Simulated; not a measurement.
# Hg3Ru: a trial structure relaxed, part 2 of 3

Aim: relax Hg3Ru from this start, BiF3 (D0_3) type (Fm-3m, No. 225), and see where it ends.

DFT PBE, scalar-relativistic, plane waves, PAW. Earlier steps stand in the parts before.

## (3) Rough relaxation on the coarse mesh

input.yaml reads:

```yaml
crystal:
  lattice:
    - [0.0, 3.6931147886, 3.6931147886]
    - [3.6931147886, 0.0, 3.6931147886]
    - [3.6931147886, 3.6931147886, 0.0]
  atoms:
    - { symbol: Hg, position: [0.5, 0.5, 0.5] }
    - { symbol: Hg, position: [0.25, 0.25, 0.25] }
    - { symbol: Hg, position: [0.75, 0.75, 0.75] }
    - { symbol: Ru, position: [0.0, 0.0, 0.0] }
basis:
  ecutwfc: 420
kpoints:
  mp_grid: { grid: [4, 4, 4] }
hamiltonian:
  xc: pbe
scf:
  occupations: { method: gaussian, width: 0.1 }
  lower_state_search: "off"
output:
  forces: true
  stress: true
  eigenvalues: true
relax:
  adjacent_minimum: "off"
  f_tol: 0.04
  max_steps: 70
  cell: { stress_tol: 0.4 }
```

Command:

```
$ dft run input.yaml --threads 1 --pin off --max-ram 2560MiB --backend cpu --events-out ev --progress --plain --runs-dir out
```

The program printed:

```text
Warning: RAYON_NUM_THREADS=1 ignored (pool sized by the plan → 1); use --threads N
Engine: dft, x86_64-unknown-linux-gnu
Pseudopotentials: kind: paw
Pseudopotential: Hg, paw, valence charge 20, recommended cutoff 420 eV (normal), Hg.paw
Pseudopotential: Ru, paw, valence charge 16, recommended cutoff 420 eV (normal), Ru.paw
Functional definition: PBE
  parameter kappa = 0.804
  parameter beta = 0.06672455060314922
  exchange = pbe_x(kappa = kappa, mu = beta*pi^2/3)
  correlation = pbe_c(beta = beta)
Crystal: 4 atoms, lattice volume = 100.742 Å³
Basis set: ecut = 420 eV, 1989 PW (Γ), exchange–correlation on 72×72×72 points (8 copies of the dense FFT grid, shifted against one another)
Bands: 46, of which v1, the nominal top of the filled ones, is band 38 counted from 1 (37 counted from 0)
Symmetry: 48 space group operations
Space group: Fm-3m (ITA 225), of the structure as read, at distance tolerance 4.7e-5 Å
k-points: 8 of 64
Non-local potential: Hg, projectors of the file, l = 0: 3, l = 1: 2, l = 2: 2, l = 3: 1
Non-local potential: Ru, projectors of the file, l = 0: 3, l = 1: 2, l = 2: 2, l = 3: 1
PAW form: soft (Blöchl's): semilocal exchange-correlation on the pseudo side does not see the compensation charge
PAW one-centre angular grid: Hg, 590 points (default); XC on 64 Gauss nodes
PAW one-centre angular grid: Ru, 590 points (default); XC on 64 Gauss nodes
Initial density: superposition of atomic densities (neutral atoms: chi_scale 0, normalization atom), corrected by the library's trained network
Initial wavefunctions: pseudopotential atomic-orbital guess
Functional: x = pbe(κ = 0.804, μ = 0.2195149727645171), c = pbe(β = 0.06672455060314922)
SCF iter   1: F=—  HF=-47315.474346 eV  |F-HF|=—  |Δ(HF+E_count)|=         —  Δρ=4.92e-3  dr2=4.10e-2  ethr=1.77e-3  ⟨swp⟩=6.1  Hψ=1248  notcnv=0  defer=3
preconditioner: auto → Kerker (q_TF=auto, 2.603 Å⁻¹)  [metal: Δε(μ)=0.021 eV  Ē_g=8.986 eV  σ=0.100 eV  W_gap=0.12  n_scr=26 (ndim 8)  ℏωp=24.5 eV  f_vac=0.000  D(μ)=4.89/eV (n_scr^D=58)]
SCF iter   2: F=—  HF=-47315.474605 eV  |F-HF|=—  |Δ(HF+E_count)|=   2.59e-4  Δρ=2.59e-3  dr2=1.35e-2  ethr=5.39e-5  ⟨swp⟩=1.1  Hψ=433  notcnv=0  defer=4
SCF iter   3: F=—  HF=-47315.474076 eV  |F-HF|=—  |Δ(HF+E_count)|=   5.29e-4  Δρ=4.06e-4  dr2=9.68e-5  ethr=1.77e-5  ⟨swp⟩=1.2  Hψ=352  notcnv=0  defer=4
SCF iter   4: F=—  HF=-47315.474130 eV  |F-HF|=—  |Δ(HF+E_count)|=   5.38e-5  Δρ=1.95e-4  dr2=7.45e-5  ethr=1.27e-7  ⟨swp⟩=2.0  Hψ=632  notcnv=0  defer=4
SCF iter   5: F=—  HF=-47315.474128 eV  |F-HF|=—  |Δ(HF+E_count)|=   2.15e-6  Δρ=3.22e-5  dr2=1.23e-6  ethr=9.81e-8  ⟨swp⟩=1.2  Hψ=352  notcnv=0  defer=4
SCF iter   6: F=—  HF=-47315.474128 eV  |F-HF|=—  |Δ(HF+E_count)|=   4.98e-8  Δρ=1.62e-5  dr2=5.47e-7  ethr=1.32e-10  ⟨swp⟩=8.9  Hψ=1650  notcnv=0
SCF iter   7: F=-47315.474128 eV  HF=-47315.474128 eV  |F-HF|=4.26e-8  |Δ(HF+E_count)|=  8.73e-11  Δρ=4.95e-6  dr2=5.02e-8  ethr=1.32e-10  ⟨swp⟩=3.0  Hψ=1306  notcnv=0
SCF 1 converged in 7 iterations: F = -47315.474128 eV  dr2 = 5.02e-8
relax step   1: F+E_penalty+E_count = -47315.47412762 eV  Δ(F+E_penalty+E_count) = +0.000e0 eV  max|allowed force component| = 8.095e-18 eV/Å  Δτ_max = 0.0000 Å  P = -10.957 GPa  Ω = 100.742 Å³  (7 SCF iters, dr2 threshold 1.00e-7 eV, accepted)
Crystal: 4 atoms, lattice volume = 86.715 Å³
Basis set: ecut = 420 eV, 1687 PW (Γ), exchange–correlation on 72×72×72 points (8 copies of the dense FFT grid, shifted against one another)
Initial density: handed on by an earlier stage of this run
Initial wavefunctions: those handed on with the density
iter 1 solved again at ethr=5.53e-4 eV; its pass at ethr=3.10e-3 eV (dr2=4.21e-1 eV) is discarded
SCF iter   1: F=—  HF=-47316.410533 eV  |F-HF|=—  |Δ(HF+E_count)|=         —  Δρ=1.45e-2  dr2=4.26e-1  ethr=5.53e-4  ⟨swp⟩=1.4  Hψ=1636  notcnv=0
preconditioner: auto → Kerker (q_TF=auto, 2.669 Å⁻¹)  [metal: Δε(μ)=0.135 eV  Ē_g=9.716 eV  σ=0.100 eV  W_gap=0.49  n_scr=26 (ndim 8)  ℏωp=26.5 eV  f_vac=0.000  D(μ)=4.30/eV (n_scr^D=50)]
SCF iter   2: F=—  HF=-47316.366820 eV  |F-HF|=—  |Δ(HF+E_count)|=   4.37e-2  Δρ=7.79e-3  dr2=1.43e-1  ethr=5.53e-4  ⟨swp⟩=1.0  Hψ=368  notcnv=0
SCF iter   3: F=—  HF=-47316.344228 eV  |F-HF|=—  |Δ(HF+E_count)|=   2.26e-2  Δρ=2.99e-3  dr2=8.07e-3  ethr=1.89e-4  ⟨swp⟩=1.0  Hψ=432  notcnv=0
SCF iter   4: F=—  HF=-47316.344157 eV  |F-HF|=—  |Δ(HF+E_count)|=   7.12e-5  Δρ=1.34e-3  dr2=3.65e-3  ethr=1.06e-5  ⟨swp⟩=2.0  Hψ=384  notcnv=0
SCF iter   5: F=—  HF=-47316.343897 eV  |F-HF|=—  |Δ(HF+E_count)|=   2.60e-4  Δρ=5.78e-4  dr2=7.65e-4  ethr=4.80e-6  ⟨swp⟩=1.0  Hψ=348  notcnv=0
SCF iter   6: F=—  HF=-47316.343808 eV  |F-HF|=—  |Δ(HF+E_count)|=   8.89e-5  Δρ=4.72e-5  dr2=3.90e-6  ethr=1.01e-6  ⟨swp⟩=1.1  Hψ=351  notcnv=0
SCF iter   7: F=—  HF=-47316.343779 eV  |F-HF|=—  |Δ(HF+E_count)|=   2.89e-5  Δρ=1.69e-5  dr2=4.16e-7  ethr=5.26e-10  ⟨swp⟩=9.5  Hψ=1704  notcnv=0
SCF iter   8: F=-47316.343779 eV  HF=-47316.343779 eV  |F-HF|=1.04e-8  |Δ(HF+E_count)|=   2.15e-8  Δρ=2.97e-6  dr2=1.47e-8  ethr=5.26e-10  ⟨swp⟩=3.2  Hψ=988  notcnv=0
SCF 2 converged in 8 iterations: F = -47316.343779 eV  dr2 = 1.47e-8
relax step   2: F+E_penalty+E_count = -47316.34377898 eV  Δ(F+E_penalty+E_count) = -8.697e-1 eV  max|allowed force component| = 4.742e-17 eV/Å  Δτ_max = 0.0000 Å  P = -7.764 GPa  Ω = 86.715 Å³  energy of the carried Pulay correction = +4.245e-3 eV  (8 SCF iters, dr2 threshold 4.00e-7 eV, accepted)
Crystal: 4 atoms, lattice volume = 74.054 Å³
Basis set: ecut = 420 eV, 1459 PW (Γ), exchange–correlation on 72×72×72 points (8 copies of the dense FFT grid, shifted against one another)
iter 1 solved again at ethr=3.85e-4 eV; its pass at ethr=3.10e-3 eV (dr2=2.92e-1 eV) is discarded
SCF iter   1: F=—  HF=-47316.587439 eV  |F-HF|=—  |Δ(HF+E_count)|=         —  Δρ=1.33e-2  dr2=2.98e-1  ethr=3.85e-4  ⟨swp⟩=1.4  Hψ=1649  notcnv=0
preconditioner: auto → Resta (q_TF=auto, 2.740 Å⁻¹)  ε∞=8.0  [insulator: Δε(μ)=0.224 eV  Ē_g=10.841 eV  σ=0.100 eV  W_gap=0.55  n_scr=26 (ndim 8)  ℏωp=28.6 eV  f_vac=0.000  D(μ)=4.82/eV (n_scr^D=58)  ε∞_Penn≈8.0]
SCF iter   2: F=—  HF=-47316.549462 eV  |F-HF|=—  |Δ(HF+E_count)|=   3.80e-2  Δρ=6.15e-3  dr2=7.36e-2  ethr=3.85e-4  ⟨swp⟩=1.0  Hψ=368  notcnv=0
preconditioner: auto → Kerker (q_TF=auto, 2.740 Å⁻¹)  [metal: Δε(μ)=0.066 eV  Ē_g=10.899 eV  σ=0.100 eV  W_gap=0.33  n_scr=26 (ndim 8)  ℏωp=28.6 eV  f_vac=0.000  D(μ)=4.33/eV (n_scr^D=50)]
SCF iter   3: F=—  HF=-47316.535921 eV  |F-HF|=—  |Δ(HF+E_count)|=   1.35e-2  Δρ=1.46e-3  dr2=2.34e-3  ethr=9.68e-5  ⟨swp⟩=1.0  Hψ=432  notcnv=0
SCF iter   4: F=—  HF=-47316.535535 eV  |F-HF|=—  |Δ(HF+E_count)|=   3.86e-4  Δρ=2.71e-4  dr2=4.85e-5  ethr=3.08e-6  ⟨swp⟩=2.6  Hψ=590  notcnv=0
SCF iter   5: F=—  HF=-47316.535548 eV  |F-HF|=—  |Δ(HF+E_count)|=   1.30e-5  Δρ=7.37e-5  dr2=4.69e-6  ethr=6.38e-8  ⟨swp⟩=2.0  Hψ=651  notcnv=0
SCF iter   6: F=-47316.535547 eV  HF=-47316.535547 eV  |F-HF|=1.26e-7  |Δ(HF+E_count)|=   5.86e-7  Δρ=1.70e-5  dr2=2.21e-7  ethr=5.26e-10  ⟨swp⟩=7.6  Hψ=1833  notcnv=0
SCF 3 converged in 6 iterations: F = -47316.535547 eV  dr2 = 2.21e-7
relax step   3: F+E_penalty+E_count = -47316.53554725 eV  Δ(F+E_penalty+E_count) = -1.918e-1 eV  max|allowed force component| = 8.789e-17 eV/Å  Δτ_max = 0.0000 Å  P = +5.788 GPa  Ω = 74.054 Å³  energy of the carried Pulay correction = +8.665e-3 eV  (6 SCF iters, dr2 threshold 4.00e-7 eV, accepted)
Crystal: 4 atoms, lattice volume = 78.979 Å³
Basis set: ecut = 420 eV, 1471 PW (Γ), exchange–correlation on 72×72×72 points (8 copies of the dense FFT grid, shifted against one another)
iter 1 solved again at ethr=7.31e-5 eV; its pass at ethr=3.10e-3 eV (dr2=5.55e-2 eV) is discarded
SCF iter   1: F=—  HF=-47316.601191 eV  |F-HF|=—  |Δ(HF+E_count)|=         —  Δρ=5.49e-3  dr2=5.67e-2  ethr=7.31e-5  ⟨swp⟩=2.0  Hψ=1679  notcnv=0
preconditioner: auto → Resta (q_TF=auto, 2.711 Å⁻¹)  ε∞=7.9  [insulator: Δε(μ)=0.127 eV  Ē_g=10.576 eV  σ=0.100 eV  W_gap=0.52  n_scr=26 (ndim 8)  ℏωp=27.7 eV  f_vac=0.000  D(μ)=3.91/eV (n_scr^D=26)  ε∞_Penn≈7.9]
SCF iter   2: F=—  HF=-47316.594098 eV  |F-HF|=—  |Δ(HF+E_count)|=   7.09e-3  Δρ=2.52e-3  dr2=1.40e-2  ethr=7.31e-5  ⟨swp⟩=1.0  Hψ=368  notcnv=0
preconditioner: auto → Kerker (q_TF=auto, 2.711 Å⁻¹)  [metal: Δε(μ)=0.120 eV  Ē_g=10.551 eV  σ=0.100 eV  W_gap=0.49  n_scr=26 (ndim 8)  ℏωp=27.7 eV  f_vac=0.000  D(μ)=3.89/eV (n_scr^D=26)]
SCF iter   3: F=—  HF=-47316.591655 eV  |F-HF|=—  |Δ(HF+E_count)|=   2.44e-3  Δρ=5.81e-4  dr2=4.14e-4  ethr=1.84e-5  ⟨swp⟩=1.4  Hψ=395  notcnv=0
SCF iter   4: F=—  HF=-47316.591618 eV  |F-HF|=—  |Δ(HF+E_count)|=   3.69e-5  Δρ=1.35e-4  dr2=1.32e-5  ethr=5.45e-7  ⟨swp⟩=2.2  Hψ=494  notcnv=0
SCF iter   5: F=—  HF=-47316.591650 eV  |F-HF|=—  |Δ(HF+E_count)|=   3.14e-5  Δρ=3.59e-5  dr2=1.27e-6  ethr=1.74e-8  ⟨swp⟩=2.0  Hψ=536  notcnv=0
SCF iter   6: F=-47316.591649 eV  HF=-47316.591649 eV  |F-HF|=1.34e-8  |Δ(HF+E_count)|=   1.08e-7  Δρ=5.54e-6  dr2=3.03e-8  ethr=5.26e-10  ⟨swp⟩=5.6  Hψ=1490  notcnv=0
SCF 4 converged in 6 iterations: F = -47316.591649 eV  dr2 = 3.03e-8
relax step   4: F+E_penalty+E_count = -47316.59164939 eV  Δ(F+E_penalty+E_count) = -5.610e-2 eV  max|allowed force component| = 6.708e-17 eV/Å  Δτ_max = 0.0000 Å  P = -1.499 GPa  Ω = 78.979 Å³  energy of the carried Pulay correction = +6.872e-3 eV  (6 SCF iters, dr2 threshold 4.00e-7 eV, accepted)
Crystal: 4 atoms, lattice volume = 77.787 Å³
iter 1 solved again at ethr=3.02e-6 eV; its pass at ethr=3.10e-3 eV (dr2=2.29e-3 eV) is discarded
SCF iter   1: F=—  HF=-47316.598268 eV  |F-HF|=—  |Δ(HF+E_count)|=         —  Δρ=1.18e-3  dr2=2.51e-3  ethr=3.02e-6  ⟨swp⟩=2.0  Hψ=1562  notcnv=0
preconditioner: auto → Kerker (q_TF=auto, 2.718 Å⁻¹)  [metal: Δε(μ)=0.111 eV  Ē_g=10.628 eV  σ=0.100 eV  W_gap=0.46  n_scr=26 (ndim 8)  ℏωp=27.9 eV  f_vac=0.000  D(μ)=3.90/eV (n_scr^D=26)]
SCF iter   2: F=—  HF=-47316.597975 eV  |F-HF|=—  |Δ(HF+E_count)|=   2.93e-4  Δρ=6.23e-4  dr2=8.14e-4  ethr=3.02e-6  ⟨swp⟩=1.0  Hψ=368  notcnv=0
SCF iter   3: F=—  HF=-47316.597813 eV  |F-HF|=—  |Δ(HF+E_count)|=   1.62e-4  Δρ=1.50e-4  dr2=2.43e-5  ethr=1.07e-6  ⟨swp⟩=1.6  Hψ=437  notcnv=0
SCF iter   4: F=—  HF=-47316.597795 eV  |F-HF|=—  |Δ(HF+E_count)|=   1.83e-5  Δρ=2.99e-5  dr2=7.29e-7  ethr=3.19e-8  ⟨swp⟩=2.4  Hψ=514  notcnv=0
iter 5 did not close the SCF: its close was put off for the readings that it lacked (scf_convergence_deferred on its scf_iter line)
SCF iter   5: F=-47316.597795 eV  HF=-47316.597795 eV  |F-HF|=2.68e-8  |Δ(HF+E_count)|=   7.07e-8  Δρ=8.44e-6  dr2=5.78e-8  ethr=9.59e-10  ⟨swp⟩=2.0  Hψ=563  notcnv=0
SCF iter   6: F=-47316.597795 eV  HF=-47316.597795 eV  |F-HF|=1.08e-9  |Δ(HF+E_count)|=   3.19e-9  Δρ=1.45e-6  dr2=2.37e-9  ethr=7.61e-11  ⟨swp⟩=2.0  Hψ=1192  notcnv=0
SCF 5 converged in 6 iterations: F = -47316.597795 eV  dr2 = 2.37e-9
relax step   5: F+E_penalty+E_count = -47316.59779456 eV  Δ(F+E_penalty+E_count) = -6.145e-3 eV  max|allowed force component| = 8.789e-17 eV/Å  Δτ_max = 0.0000 Å  P = -0.014 GPa  Ω = 77.787 Å³  energy of the carried Pulay correction = +7.296e-3 eV  (6 SCF iters, dr2 threshold 4.00e-7 eV, accepted)
Initial wavefunctions: pseudopotential atomic-orbital guess (no wavefunctions were taken with the density)
iter 1 solved again at ethr=1.21e-7 eV; its pass at ethr=3.10e-3 eV (dr2=9.17e-5 eV) is discarded
SCF iter   1: F=—  HF=-47316.591250 eV  |F-HF|=—  |Δ(HF+E_count)|=         —  Δρ=6.36e-4  dr2=4.62e-5  ethr=1.21e-7  ⟨swp⟩=3.0  Hψ=2215  notcnv=0
preconditioner: auto → Kerker (q_TF=auto, 2.718 Å⁻¹)  [metal: Δε(μ)=0.114 eV  Ē_g=10.638 eV  σ=0.100 eV  W_gap=0.47  n_scr=26 (ndim 8)  ℏωp=27.9 eV  f_vac=0.000  D(μ)=3.88/eV (n_scr^D=26)]
SCF iter   2: F=—  HF=-47316.591295 eV  |F-HF|=—  |Δ(HF+E_count)|=   4.51e-5  Δρ=3.32e-4  dr2=1.15e-5  ethr=6.08e-8  ⟨swp⟩=2.0  Hψ=650  notcnv=0
SCF iter   3: F=—  HF=-47316.591263 eV  |F-HF|=—  |Δ(HF+E_count)|=   3.24e-5  Δρ=3.67e-5  dr2=2.44e-7  ethr=1.51e-8  ⟨swp⟩=2.0  Hψ=650  notcnv=0
SCF iter   4: F=—  HF=-47316.591283 eV  |F-HF|=—  |Δ(HF+E_count)|=   1.99e-5  Δρ=2.26e-6  dr2=2.51e-9  ethr=3.21e-10  ⟨swp⟩=2.0  Hψ=542  notcnv=0
iter 5 did not close the SCF: its close was put off for the readings that it lacked (scf_convergence_deferred on its scf_iter line)
SCF iter   5: F=-47316.591283 eV  HF=-47316.591283 eV  |F-HF|=6.55e-11  |Δ(HF+E_count)|=   1.51e-9  Δρ=5.72e-7  dr2=2.36e-10  ethr=3.30e-12  ⟨swp⟩=2.0  Hψ=660  notcnv=0
SCF iter   6: F=-47316.591283 eV  HF=-47316.591283 eV  |F-HF|=7.28e-12  |Δ(HF+E_count)|=  7.28e-12  Δρ=1.31e-7  dr2=1.56e-11  ethr=1.00e-12  ⟨swp⟩=2.2  Hψ=1106  notcnv=0
SCF 6 converged in 6 iterations: F = -47316.591283 eV  dr2 = 1.56e-11
relax step   6: F+E_penalty+E_count = -47316.59128290 eV  Δ(F+E_penalty+E_count) = +6.512e-3 eV  max|allowed force component| = 8.789e-17 eV/Å  Δτ_max = 0.0000 Å  P = -0.046 GPa  Ω = 77.787 Å³  stress off target by 4.63e-2 GPa  SCF on the basis re-selected at this cell (its energy is not comparable with the rows above)  (6 SCF iters)
basis re-selected at this cell: Δ(F+E_penalty+E_count) = +6.512e-3 eV, ΔP = -0.033 GPa vs the last step (what re-selecting the basis moved, of the pressure what is left beyond the Pulay correction that the steps carried, after the strain that the cell walked since its last selection, with what the two solves' SCF thresholds leave and, on support functions, any second-order correction that the steps lacked; it is no measure of the basis error at this ecutwfc). This SCF's stress stands 4.63e-2 GPa from its target on what of the cell is left free (relax.cell.stress_tol is 4.00e-1 GPa) and its largest allowed force component is 8.79e-17 eV/Å (relax.f_tol is 4.00e-2 eV/Å): within both
SCF converged after 6 iterations
Free energy (F): -47316.591283 eV
Harris-Foulkes:  -47316.591283 eV  (|F-HF|=7.28e-12)
Internal energy: -47316.571898 eV  (E = F + TS)
E sigma→0 (E₀):  -47316.581591 eV
Entropy (-TS):   -0.019384 eV (-4.846 meV/atom)
Fermi energy:    18.247807 eV
--- Per-component energies (eV) ---
  E_band       = -1116.694209
  E_kinetic    = 2326.066913
  E_local      = -8256.976641  (includes V_loc(G=0)·N_el)
  E_nonlocal   = 562.959236
  E_hartree    = 3409.868044
  E_xc         = -851.491627
  E_vxc        = -1025.882039  (∫ρ·V_xc dr)
  E_paw        = -33292.922400  (= ΣΔE_a)
  E_vpaw       = -1542.600770  (= ΣTr[D̂ρ^β])
  E_aug_tail   = 0.002670  (compensation charges beyond the density's cutoff)
  E_ewald      = -11214.078093
  E_smearing   = -0.019384  (= −TS)
  E_closure    = 0.000000  (closes the sum)
  Σ components = -47316.591283   (vs F -47316.591283, Δ=0.00e0)
--- Forces (eV/Å), atoms counted from 1 ---
  atom   1  Hg     0.00000000     0.00000000    -0.00000000
  atom   2  Hg     0.00000000     0.00000000     0.00000000
  atom   3  Hg    -0.00000000    -0.00000000    -0.00000000
  atom   4  Ru     0.00000000    -0.00000000    -0.00000000
  max |Σ_I F_I| component: 2.31e-18 eV/Å
--- Stress (GPa, compression-positive) ---
       -0.046333       0.000000       0.000000
        0.000000      -0.046333       0.000000
        0.000000       0.000000      -0.046333
  P = ⅓ Tr σ = -0.0463 GPa (-0.463 kbar)
--- Band table (eV; the first three rows and the last of 8) ---
  k-point 0: bands = ["-97.4547", "-97.1623", "-97.1619", "-53.5082", "-45.9046", "-45.9046", "-45.9046", "-45.6091", "-45.6091", "-45.6091", "-45.5992", "-45.5992", "-45.5992", "-23.5581", "-23.5581", "-23.5581", "8.2148", "9.5011", "9.5011", "10.0464", "10.0464", "10.0464", "10.2842", "10.2842", "10.2842", "11.4324", "11.4324", "11.4912", "11.4912", "11.4912", "11.6904", "11.6904", "16.6345", "16.6345", "16.6345", "17.7002", "17.7002", "18.0091", "19.9802", "22.1095", "22.1095", "22.1095", "23.5805", "23.5805", "23.5805", "23.7865"]
  k-point 1: bands = ["-97.4547", "-97.1623", "-97.1620", "-53.5082", "-45.9049", "-45.9049", "-45.9043", "-45.6077", "-45.6077", "-45.6068", "-45.6020", "-45.6004", "-45.6004", "-23.5586", "-23.5581", "-23.5581", "8.8734", "9.7390", "9.7390", "9.7516", "9.8893", "9.8893", "10.4752", "10.4752", "10.7226", "11.1834", "11.1877", "11.1877", "11.4346", "11.4346", "11.7458", "11.7458", "14.7158", "16.6252", "16.6252", "17.4768", "17.4768", "18.6169", "18.8978", "21.2550", "21.9036", "21.9036", "22.4853", "22.4853", "23.4612", "25.8276"]
  k-point 2: bands = ["-97.4546", "-97.1621", "-97.1621", "-53.5083", "-45.9052", "-45.9052", "-45.9039", "-45.6053", "-45.6053", "-45.6053", "-45.6039", "-45.6025", "-45.6025", "-23.5591", "-23.5581", "-23.5581", "9.7328", "9.8027", "9.8027", "9.8253", "10.0964", "10.0964", "10.5554", "10.6220", "10.6220", "10.8156", "10.8156", "11.4087", "11.4087", "11.5908", "11.7533", "11.7533", "12.7050", "16.4413", "16.4413", "17.4946", "17.4946", "17.5207", "18.5299", "21.6897", "21.6897", "21.8170", "22.0446", "22.0446", "26.8591", "27.6894"]
  k-point 7: bands = ["-97.4546", "-97.1621", "-97.1621", "-53.5083", "-45.9060", "-45.9043", "-45.9043", "-45.6102", "-45.6065", "-45.6035", "-45.6035", "-45.6004", "-45.6004", "-23.5587", "-23.5587", "-23.5582", "9.5402", "9.5402", "9.7493", "9.8296", "9.8409", "10.5089", "10.5089", "10.6693", "10.9379", "10.9572", "10.9572", "11.1906", "11.5569", "11.5569", "11.9794", "13.4357", "13.7548", "13.7548", "15.1189", "17.4293", "17.4293", "17.5196", "17.7672", "18.0707", "22.7481", "22.9282", "22.9282", "24.6356", "28.5443", "28.9145"]
--- Relaxed structure (5 steps of the walk, 5 accepted, 1 SCFs on fresh bases) ---
  F+E_penalty+E_count = -47316.59128290 eV   max|allowed force component| = 8.789e-17 eV/Å   (the final SCF, on the basis selected at the relaxed cell)
  cell:  # Å, volume = 77.7874 Å³
    - [2.8916236065250557e-33, 3.388127379478076, 3.388127379478076]
    - [3.388127379478076, 3.090661620846423e-33, 3.388127379478076]
    - [3.388127379478076, 3.388127379478076, 1.4474041180944035e-33]
  atoms:
    - { symbol: Hg, position: [0.5, 0.5, 0.5] }
    - { symbol: Hg, position: [0.25, 0.25, 0.25] }
    - { symbol: Hg, position: [0.7500000000000002, 0.7500000000000002, 0.7500000000000002] }
    - { symbol: Ru, position: [-7.640741037902135e-35, 1.2850568686273972e-35, 8.071073820196778e-35] }
```

It took 13 s on 1 thread of Intel Xeon Platinum 8488C (Sapphire Rapids), shared host; peak memory 0.4 GiB.

The steps of the relaxation:

```
step  energy from step 1 (eV/cell)  largest force component (eV/Å)  pressure (GPa)  volume (Å³)
   1                        0.0000                          0.0000          -10.96       100.74
   2                       -0.8697                          0.0000           -7.76        86.71
   3                       -1.0614                          0.0000            5.79        74.05
   4                       -1.1175                          0.0000           -1.50        78.98
   5                       -1.1237                          0.0000           -0.01        77.79
   6                       -1.1172                          0.0000           -0.05        77.79
```

Step 1 is the start. Step 6 repeats the geometry before it on a plane-wave basis chosen anew for that cell, so its energy need not be comparable with the rows above.

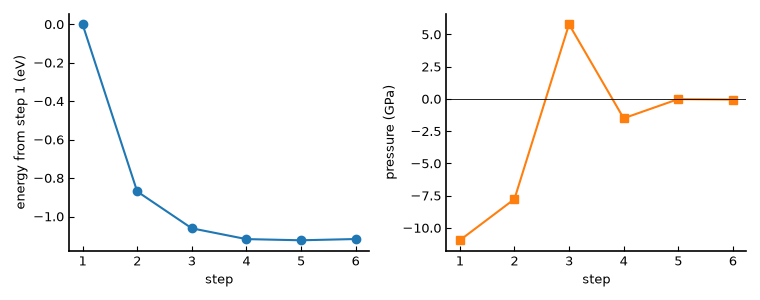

Energy and pressure along the relaxation.

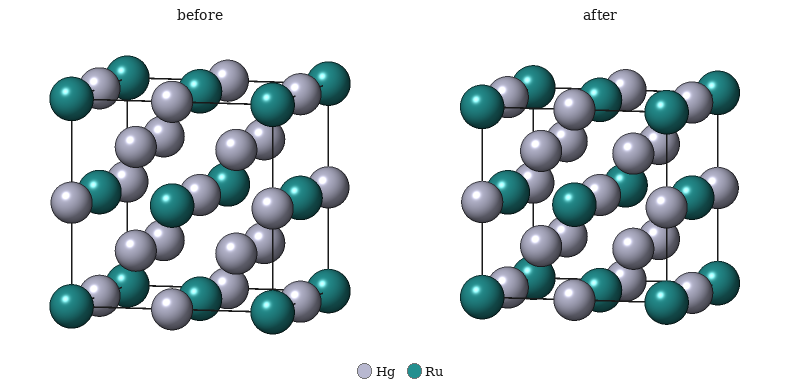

The structure before (left) and after (right) the relaxation, drawn at the same scale.

Lengths and angles in the start's conventional setting:

|  | before | after | change |
| --- | --- | --- | --- |
| a (Å) | 7.386 | 6.776 | -8.3 % |
| b (Å) | 7.386 | 6.776 | -8.3 % |
| c (Å) | 7.386 | 6.776 | -8.3 % |
| volume (Å³/atom) | 25.19 | 19.45 | -22.8 % |
| shortest distance (Å) | 3.198 | 2.934 | -8.3 % |
| space group (0.01 Å) | Fm-3m | Fm-3m | same |

The run keeps the 48 symmetry operations of the start, so it could not have lowered the symmetry.

(Part 2 of 3 ends here.)
